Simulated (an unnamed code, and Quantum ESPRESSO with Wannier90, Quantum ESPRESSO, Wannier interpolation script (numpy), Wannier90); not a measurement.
**free-standing square Pd monolayer, spacing 2.603 A in the unnamed code and in Quantum ESPRESSO with Wannier90**

The same cell of free-standing square Pd monolayer, spacing 2.603 A goes through two programs. Which numbers are robust?

Program: unnamed code, and Quantum ESPRESSO with Wannier90. Level of theory: PBE, plane waves, spinors with spin–orbit coupling; Wannier interpolation. Results are calculated unless marked as measured.

In doubt: a PseudoDojo file used here is known to give poor structures and forces (steps 5, 6, 7), which bears on pressures, cells, forces and phonons.

### Step 1. Set-up

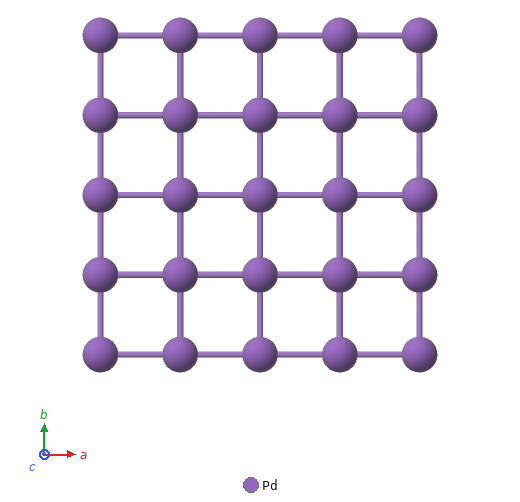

The starting structure, seen from above (palladium purple). 4×4×1 cells are drawn. Some periodic images of atoms are drawn too.

The cell holds 1 atom: 1 Pd. Cell: a = 2.603 Å, b = 2.603 Å, c = 14.000 Å, α = 90.0°, β = 90.0°, γ = 90.0°. model lattice. Vacuum lies along c.

 

### Step 2. The state with spin–orbit coupling, the unnamed code

Anomalous and spin Hall currents need spin–orbit coupling here, so the states are spinors from the start. The run fixes the density and the energy scale for the windows of the Wannier step. With the coupling on, the direction of the moments lowers the symmetry and decides which components may be finite. A path through the zone is solved too, as a test for the model.

Starting order: parallel moments, majority spin along (0.00, 0.00, 1.00).

The input, input.yaml:

```yaml
crystal:
  lattice:
    - [2.603, 0.0, 0.0]
    - [0.0, 2.603, 0.0]
    - [0.0, 0.0, 14.0]
  atoms:
    - { symbol: Pd, position: [0.0, 0.0, 0.5], spin: 0.6, spin_axis: [0.0, 0.0, 1.0] }
kpoints:
  mp_grid: { grid: [8, 8, 1] }
  band_path:
    path: [[0.0, 0.0, 0.0], [0.0, 0.5, 0.0], [0.5, 0.5, 0.0], [0.0, 0.0, 0.0]]
    npoints: 15
scf:
  occupations: { method: fermi_dirac, width: 0.05 }
  n_extra_bands: 10
  max_iter: 120
hamiltonian:
  xc: pbe
  pseudopotentials: { kind: nc_fr }
magnetization:
  noncollinear: true
  spin_orbit: true
basis:
  ecutwfc: 890.0
output:
  write_bands: true
  eigenvalues: true
checkpoint:
  write: ck
```

On the command line:

```bash
dft run input.yaml --threads 2 --pin off --max-ram 6144MiB --backend cpu --events-out ev --progress --plain --runs-dir out
```

Numbers of over 12 decimals in the logs are rounded to 6 here.

Output:

```text
Warning: basis.ecutwfc = 890 eV is below the records' recommended 1115.666836 eV, and the density's cutoff is lower with it unless basis.ecutrho_ratio is high enough to keep the records' density cutoff: compare with a run at a higher cutoff
scf.n_extra_bands = 10 over 18 filled bands (N_el = 18.0): the run solves 28 bands
Engine: dft, aarch64-unknown-linux-gnu
Pseudopotentials: kind: nc_fr
[...]
k-point 0: bands = [... 14 lower, -2.1990, -2.0462, -1.8949, -1.8476, -1.5169, -1.3048, 0.4190, 0.4399, ... 6 higher]
  k-point 1: bands = [... 14 lower, -2.6497, -2.4097, -2.0883, -1.9578, -1.6804, -1.5500, 1.0779, 1.1219, ... 6 higher]
  k-point 2: bands = [... 14 lower, -2.5842, -2.4986, -2.4341, -2.1672, -1.9385, -1.6666, 2.4671, 2.5132, ... 6 higher]
  k-point 14: bands = [... 14 lower, -2.0299, -1.8822, -0.4602, -0.2327, 6.0485, 6.1025, 6.5481, 6.6012, ... 6 higher]
[key lines of the parts left out:]
SCF converged after 16 iterations
Magnetization: |M| = 0.3397 μB,  M = (-0.0000, -0.0000, +0.3397) μB
Free energy (F): -3685.113994 eV
Fermi energy:    -1.790976 eV
```

Run time: 41 s. Hardware: 2 threads of Arm Neoverse V2, shared host; peak memory 0.68 GiB.

Numbers from this step:

```yaml
fermi_energy: -1.791 eV
magnetization: 0.3397 μB
```

The run ends ferromagnetic, in the typed pattern.

The cutoff lies under the one recommended for these potentials, to save time; total energies need not be converged at it.

### Step 3. Overlaps and projections

Hall sums need up to millions of k-points, far too many to solve directly. Wannier functions carry the Hamiltonian from a coarse mesh to any point. States in the frozen window are kept exactly on the mesh, and the wide outer window gives the s and p orbitals states to project on.

Trial orbitals: Pd 5s, Pd 5p and Pd 4d (18 spinor functions). The windows are counted from the Fermi energy of the run before: outer to 38.0 eV above it, frozen to 3.0 eV.

input.yaml, the sections that differ from step 2:

```yaml
kpoints:
  mp_grid: { grid: [8, 8, 1] }
checkpoint:
  read: ck
  post_process_only: true
output:
  wannier:
    kmesh: [5, 5, 1]
    projections:
      - { species: Pd, l: s, shell: 5 }
      - { species: Pd, l: p, shell: 5 }
      - { species: Pd, l: d, shell: 4 }
    seedname: w
    disentanglement: { window: [-6.28, 36.21], frozen_window: [-6.28, 1.21] }
# crystal, scf, hamiltonian, magnetization, basis: as in step 2
```

Output:

```text
[...]
Pd: the file doesn't list 5s, so it is added from the neutral free atom
Pd: the file doesn't list 5p, so it is added from the neutral free atom
[...]
Crystal: 1 atoms, lattice volume = 94.859 Å³
Basis set: ecut = 890 eV, 5677 PW (Γ)
Bands: 28, of which v1, the nominal top of the filled ones, is band 18 counted from 1 (17 counted from 0)
Symmetry: 8 space group operations + 8 with time reversal
[...]
--- Band table (eV; the first three rows and the last of 15) ---
  k-point 0: bands = [... 14 lower, -2.1990, -2.0462, -1.8949, -1.8476, -1.5169, -1.3048, 0.4190, 0.4399, ... 6 higher]
  k-point 1: bands = [... 14 lower, -2.6497, -2.4097, -2.0883, -1.9578, -1.6804, -1.5500, 1.0779, 1.1219, ... 6 higher]
  k-point 2: bands = [... 14 lower, -2.5842, -2.4986, -2.4341, -2.1672, -1.9385, -1.6666, 2.4671, 2.5132, ... 6 higher]
  k-point 14: bands = [... 14 lower, -2.0299, -1.8822, -0.4602, -0.2327, 6.0485, 6.1025, 6.5481, 6.6012, ... 6 higher]
[key lines of the parts left out:]
Magnetization: |M| = 0.3397 μB,  M = (+0.0000, +0.0000, +0.3397) μB
Free energy (F): -3685.113994 eV
Fermi energy:    -1.790976 eV
```

Elapsed: 1.9 min, on 2 threads; peak memory 0.9 GiB; 3.7 min of CPU time.

The run warns that some states missed the solver's threshold; the test on the path below shows whether that reached the model.

The run wrote the overlaps, projections and energies for the next step.

### Step 4. Sums over the zone

The Berry curvature peaks sharply where spin–orbit coupling splits states near the Fermi energy, so the sum is repeated on finer meshes, and a temperature smooths the occupation step.

A script picks the subspace from the projections, lowers the spread by a short descent, and takes spin and orbital operators from the orthonormalised projections. Pairs of states closer than 0.02 eV are damped in the spin and orbital sums (the key broadening serves the optics alone). Meshes are rounded to multiples of the Wannier mesh, and the results are averaged over the point group, which imposes its zeros and equalities. The tops of the windows are set anew from the energies on the Wannier mesh. The key l_leaves_out drops the listed p shells from the orbital operator. The cell holds 14.0 Å along the normal, vacuum included. Logs give S/cm of that cell; tables and results give the sheet's conductance, and components with a current or field along the normal have no meaning. The axis is that of the majority spin, which the programs print as a positive magnetization.

The input, berry.in:

```
seed = w
model = projections
fermi_energy = -1.79098
temperature = 300
threads = 2
electrons = 10
moments = 0.000 -0.000 0.304
meshes = 65 65 1  135 135 1  200 200 1
reduce_mesh = true
outer_window = -6.28 36.03
frozen_window = -6.28 1.21
subspace_iterations = 15
spread_steps = 150
start = atomic
l_leaves_out = 2  # p shells of the metals
broadening = 0.2
plane = -0.5 -0.5 -0.0  1 0 0  0 1 0
plane_points = 61
node_window = 0.2
node_mesh = 14
tight_binding_limit = true
bands_file = bands.tsv
path = 0 0 0  0 0.5 0  0.5 0.5 0  0 0 0
check_window = 1.5
```

On the command line:

```bash
python berry.py berry.in
```

Output:

```text
Wannier interpolation of Berry-phase quantities

 bands 114, functions 18, k-points 25 (5 5 1), neighbours 6
 states in the outer window: 96 to 105; frozen: 10 to 14
 subspace: Omega_I = 14.8667 A^2 after 15 iterations; least singular value of the projections 4.01e-02; spread descent 150 steps; share on the trial orbitals 0.9213
 total spread 18.7989 A^2
   n      centre (A)                     spread (A^2)
   1    0.0015   -0.0028    7.9121     1.1445
   2    0.0029    0.0021    7.9151     1.1491
   3    0.0012   -0.0003    6.0853     1.1452
   4    0.0005    0.0016    6.0821     1.1499
   5   -0.4139   -0.4164    7.0030     1.2392
   6   -0.4187    0.4167    7.0052     1.2453
[...]
sums are averaged over 16 operations of the point group (8 with time reversal)
 Fermi level of the model for 10 electrons at 300 K: -1.7729 eV (+18 meV from the typed one)

 bands on the path within 1.5 eV of the Fermi level: miss against the run's own, r.m.s. 7.4 meV, largest 39 meV (554 levels)
 model ready after 3 s

 anomalous Hall conductivity at the Fermi level (S/cm)
   mesh            T = 0: yz          zx          xy    |  T: yz          zx          xy       seconds   points summed
   65   65    1          0.0         0.0       149.6  |         0.0         0.0       143.2       1.1      4225
  135  135    1          0.0         0.0       140.4  |         0.0         0.0       143.4       0.7      2625
  200  200    1          0.0         0.0       150.1  |         0.0         0.0       142.9       1.4      5775
 mesh 65 65 1: spin Hall z:xy x:yz y:zx     -41.9      -1.0       0.0; orbital     -77.4    -238.7    -346.9; Nernst   0.000   0.000  -0.301
 mesh 135 135 1: spin Hall z:xy x:yz y:zx     -41.8      -1.0       0.0; orbital     -77.3    -238.7    -347.0; Nernst   0.000   0.000  -0.288
 mesh 200 200 1: spin Hall z:xy x:yz y:zx     -41.7      -1.0       0.0; orbital     -77.4    -238.7    -347.0; Nernst   0.000   0.000  -0.289
 without the off-diagonal position elements, mesh 135 135 1, at T:         0.0         0.0       141.1
 largest part removed by the averaging on the shifted mesh 65 65 1 (noise of model and mesh): ahc 0, shc 1, ohc 2

 at the Fermi level, T = 300 K: states below 10.000, density of states 2.050 /eV a cell
 anomalous Nernst conductivity yz zx xy (A/(m K)):     0.000     0.000    -0.289
 plasma energies xx yy zz (eV):    3.396    3.396    0.000
 spin moment of the model (muB):    0.000    0.000    0.323
 orbital moment about the atoms (muB):   0.0000   0.0000   0.0550
 spin Hall conductivity ((hbar/e) S/cm); rows current, columns field
   x         0.0        0.0        0.0
             0.0        0.0       -1.0
             0.0        0.0        0.0
   y         0.0        0.0        1.0
             0.0        0.0        0.0
             0.0        0.0        0.0
   z         0.0      -41.7        0.0
            41.7        0.0        0.0
             0.0        0.0        0.0
 orbital (atom-centred) Hall conductivity ((hbar/e) S/cm); rows current, columns field
   x         0.0        0.0        0.0
             0.0        0.0     -238.7
             0.0      347.0        0.0
   y         0.0        0.0      238.7
             0.0        0.0        0.0
          -347.0        0.0        0.0
   z         0.0      -77.4        0.0
            77.4        0.0        0.0
             0.0        0.0        0.0
[...]
curvature map on 61 x 61 points: largest |Omega| x y z (A^2)        0.0        0.0       38.0

 touching points of neighbouring bands within 0.2 eV: 10 found (1 s; the search isn't exhaustive)
    k (fractional)              lower band  E-EF (eV)  Chern number
   0.2987   0.0750   0.0000       11       0.010 line or unresolved
   0.0691   0.3052   0.0000       11       0.039 line or unresolved
  -0.1946   0.0856   0.0000       11      -0.127 line or unresolved
   0.0820  -0.1916   0.0000       11      -0.113 line or unresolved
  -0.0042   0.1643   0.0000       11       0.074 line or unresolved
   0.1658   0.0194   0.0000       11       0.062 line or unresolved
  -0.0589  -0.1781   0.0000       11      -0.030 line or unresolved
  -0.1768  -0.0560   0.0000       11      -0.021 line or unresolved
  -0.1705   0.0394   0.0000       11       0.025 line or unresolved
   0.0290  -0.1677   0.0000       11       0.047 line or unresolved

 done after 8 s
```

The job ended after 8.3 s (2 threads; peak memory 0.2 GiB; 12 s of CPU time).

The model follows the run's bands within 1.5 eV of the Fermi energy to 7.4 meV r.m.s. and 39 meV at worst, inside the 50 and 400 meV that were set as limits.

On the meshes from coarse to fine the Hall conductance at 300 K reads 0.517, 0.518 and 0.516 e²/h. The last step changes it by under 1 %, so at the Fermi energy the sum has settled for this model.

On the meshes from coarse to fine the spin Hall component z:xy at 300 K reads -0.151, -0.151 and -0.151 (hbar/e) e²/h. The last step changes it by under 1 %, so at the Fermi energy the sum has settled for this model.

T = 300 K, mesh [200, 200, 1]. Table of anomalous Hall conductivity, xy by shift of the Fermi energy, zero at the neutral filling:

| shift of the Fermi energy (eV) | anomalous Hall conductivity, xy (e²/h) |
| --- | --- |
| -1.50 | 0.15 |
| -1.25 | -0.877 |
| -1.00 | 0.265 |
| -0.75 | -0.688 |
| -0.50 | 0.683 |
| -0.25 | -0.644 |
| 0.00 | 0.516 |
| 0.25 | 0.179 |
| 0.50 | 0.022 |
| 0.75 | 0.012 |
| 1.00 | 0.008 |
| 1.25 | 0.006 |
| 1.50 | 0.007 |

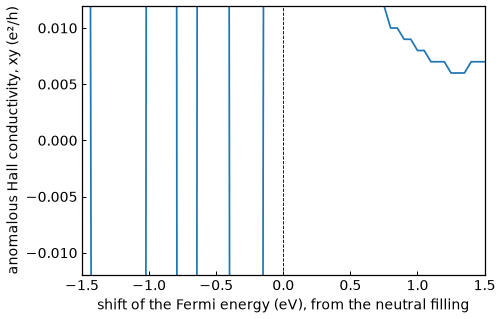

Anomalous Hall conductivity, xy, plotted against shift of the Fermi energy. Below 1 eV the curve runs off the scale.

T = 300 K, mesh [200, 200, 1]. Spin Hall conductivity, z:xy against shift of the Fermi energy, zero at the neutral filling:

| shift of the Fermi energy (eV) | spin Hall conductivity, z:xy ((hbar/e) e²/h) |
| --- | --- |
| -1.4 | 0.502 |
| -1.2 | 1.07 |
| -1.0 | 1.75 |
| -0.8 | 1.42 |
| -0.6 | 0.517 |
| -0.4 | 0.309 |
| -0.2 | -0.4 |
| 0.0 | -0.151 |
| 0.2 | -0.137 |
| 0.4 | 0.021 |
| 0.6 | 0.0430 |
| 0.8 | 0.049 |
| 1.0 | 0.051 |
| 1.2 | 0.051 |
| 1.4 | 0.0510 |

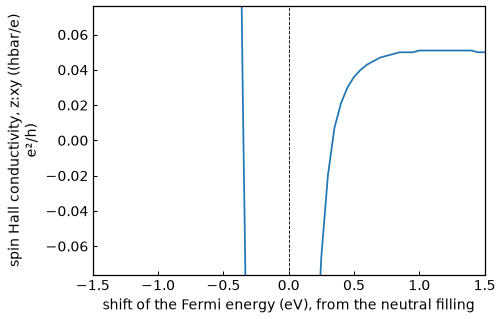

Spin Hall conductivity, z:xy, plotted against shift of the Fermi energy. Below 1 eV the curve runs off the scale.

### Step 5. Self-consistent run, Quantum ESPRESSO

The second program starts from the same cell and the same pattern of moments (typed as fractions of the valence charge, somewhat larger).

Starting order: parallel moments, majority spin along (0.00, 0.00, 1.00).

The input, scf.in:

```
&control
  calculation = 'scf', prefix = 'w', outdir = './tmp', pseudo_dir = './pseudo'
/
&system
  ibrav = 0, nat = 1, ntyp = 1
  ecutwfc = 70
  occupations = 'smearing', smearing = 'fd', degauss = 0.003675
  nbnd = 29
  noncolin = .true., lspinorb = .true.
  starting_magnetization(1) = 0.050, angle1(1) = 0.0000, angle2(1) = 0.0000
/
&electrons
  conv_thr = 1e-09, mixing_beta = 0.4, mixing_mode = 'plain', electron_maxstep = 100
/
CELL_PARAMETERS angstrom
 2.60300000 0.00000000 0.00000000
 0.00000000 2.60300000 0.00000000
 0.00000000 0.00000000 14.00000000
ATOMIC_SPECIES
 Pd 1.0 Pd.upf
ATOMIC_POSITIONS crystal
 Pd 0.00000000 0.00000000 0.50000000
K_POINTS automatic
 8 8 1 0 0 0
```

On the command line:

```bash
OMP_NUM_THREADS=1 mpirun -n 2 pw.x -nk 2 -in scf.in > scf.out
```

Output:

```text
[excerpt: banner, timings and solver notes left out]
Program PWSCF v.7.5 starts
     bravais-lattice index     =            0
     lattice parameter (alat)  =       4.9190  a.u.
     unit-cell volume          =     640.1371 (a.u.)^3
     number of atoms/cell      =            1
     number of atomic types    =            1
     number of electrons       =        18.00
     number of Kohn-Sham states=           29
[...]
Called by *egterg:
     Called by h_psi:
     General routines
     Parallel routines
=------------------------------------------------------------------------------=
   JOB DONE.
=------------------------------------------------------------------------------=
=------------------------------------------------------------------------------=
   JOB DONE.
=------------------------------------------------------------------------------=
[key lines of the parts left out:]
total magnetization       =     0.00     0.00     0.34 Bohr mag/cell
!    total energy              =    -270.85469973 Ry
the Fermi energy is    -1.7911 ev
convergence has been achieved in  13 iterations
```

Read from the output:

```yaml
fermi_energy: -1.791 eV
magnetization: 0, 0, 0.34 μB
absolute_magnetization: 0.35 μB
```

The run ends ferromagnetic, in the typed pattern.

### Step 6. Non-self-consistent run

This interface needs every point of a uniform mesh, without symmetry, and many empty states for the outer window.

The input, nscf.in:

```
&control
  calculation = 'nscf', prefix = 'w', outdir = './tmp', pseudo_dir = './pseudo', verbosity = 'low'
/
&system
  ibrav = 0, nat = 1, ntyp = 1
  ecutwfc = 70
  occupations = 'smearing', smearing = 'fd', degauss = 0.003675
  nbnd = 89
  noncolin = .true., lspinorb = .true.
  starting_magnetization(1) = 0.050, angle1(1) = 0.0000, angle2(1) = 0.0000
  nosym = .true., noinv = .true.
/
&electrons
  conv_thr = 1e-09, mixing_beta = 0.4, mixing_mode = 'plain', electron_maxstep = 100, diago_full_acc = .true.
/
CELL_PARAMETERS angstrom
 2.60300000 0.00000000 0.00000000
 0.00000000 2.60300000 0.00000000
 0.00000000 0.00000000 14.00000000
ATOMIC_SPECIES
 Pd 1.0 Pd.upf
ATOMIC_POSITIONS crystal
 Pd 0.00000000 0.00000000 0.50000000
K_POINTS crystal
25
 0.0000000000 0.0000000000 0.0000000000 0.04000000
 0.0000000000 0.2000000000 0.0000000000 0.04000000
 0.0000000000 0.4000000000 0.0000000000 0.04000000
 ... (the rest of the uniform mesh)
```

On the command line:

```bash
OMP_NUM_THREADS=1 mpirun -n 2 pw.x -nk 2 -in nscf.in > nscf.out
```

Output:

```text
[excerpt: banner, timings and solver notes left out]
[banner, memory and clock lines left out]
     bravais-lattice index     =            0
     lattice parameter (alat)  =       4.9190  a.u.
     unit-cell volume          =     640.1371 (a.u.)^3
     number of atoms/cell      =            1
     number of atomic types    =            1
     number of electrons       =        18.00
     number of Kohn-Sham states=           89
     kinetic-energy cutoff     =      70.0000  Ry
     charge density cutoff     =     280.0000  Ry
[...]
21.9491  21.9592  22.3012  22.3062  23.3503  23.3618  23.3746  23.3833
    23.4619  23.4656  23.7754  23.7882  26.0998  26.1554  27.2757  27.3087
    27.6833  27.7182  28.0289  28.0455  28.3898  28.4336  28.9276  28.9343
    29.2252  29.2400  30.2657  30.2854  30.8471  30.8641  31.6904  31.6949
    31.9542
     the Fermi energy is    -1.7208 ev
     (compare with:    -1.7911 eV, computed in scf)
     XML data file, pseudopotentials, collected wavefunctions
```

### Step 7. Overlaps, projections and spin matrices

Overlaps between neighbouring points give spreads and the position operator; the spin matrices serve the spin current.

The input, pw2wan.in:

```
&inputpp
  outdir = './tmp', prefix = 'w', seedname = 'w'
  write_mmn = .true., write_amn = .true., write_spn = .true., spn_formatted = .true.
/
```

On the command line:

```bash
OMP_NUM_THREADS=1 mpirun -n 2 pw2wannier90.x -in pw2wan.in > pw2wannier90.out
```

Output:

```text
[excerpt: banner, timings and solver notes left out]
[banner, memory and clock lines left out]
     Reading nscf_save data
     ./tmp/w.save/
     IMPORTANT: XC functional enforced from input :
     Exchange-correlation= PBE
                           (   1   4   3   4   0   0   0)
     Any further DFT definition will be discarded
     Please, verify this is what you really want
     Reading collected, re-writing distributed wavefunctions
      Spin CASE ( non-collinear )
  Wannier mode is: standalone
  -----------------
  *** Reading nnkp
  -----------------
[...]
0.000000    0.000000    2.689205  1  1  1    1.000000
[... cut ...]
  *** Compute  A projections
  Number of local k points =       25
  AMN calculated
  ---------------
  *** Compute  M
  ---------------
  Number of local k points =       25
  MMN calculated
  ------------------
  *** Compute  Spin
  ------------------
  Number of local k points =       25
  SPIN calculated
  *** Orbital terms are not computed
  *** SHC terms are not computed
  ----------------
  *** Write bands
  ----------------
  *** Plot info is not printed
  *** Parity info is not printed
  ------------
  *** Stop pp
  ------------
     Internal routines:
     Internal routines:
```

(Continued in part 2 of 2.)

[Logs and program files are shortened in this print: banners, set-up blocks, solver, clock and traceback lines can be left out without a mark of their own.]

[Logs are printed without paths, hosts, clocks, repeated set-up lines and the standing remarks that a program may print on its own settings, such as how far it seeks lower states.]

[Hosts, paths, dates, database ids (printed as entryN), source tags and the programs' standing remarks are cut or masked in the printed files.]

[Where a cell is said to come from a database of computed structures, the database is the Materials Project.]

[Lattice constants of own cells that a recipe calls measured were typed without a cited source.]
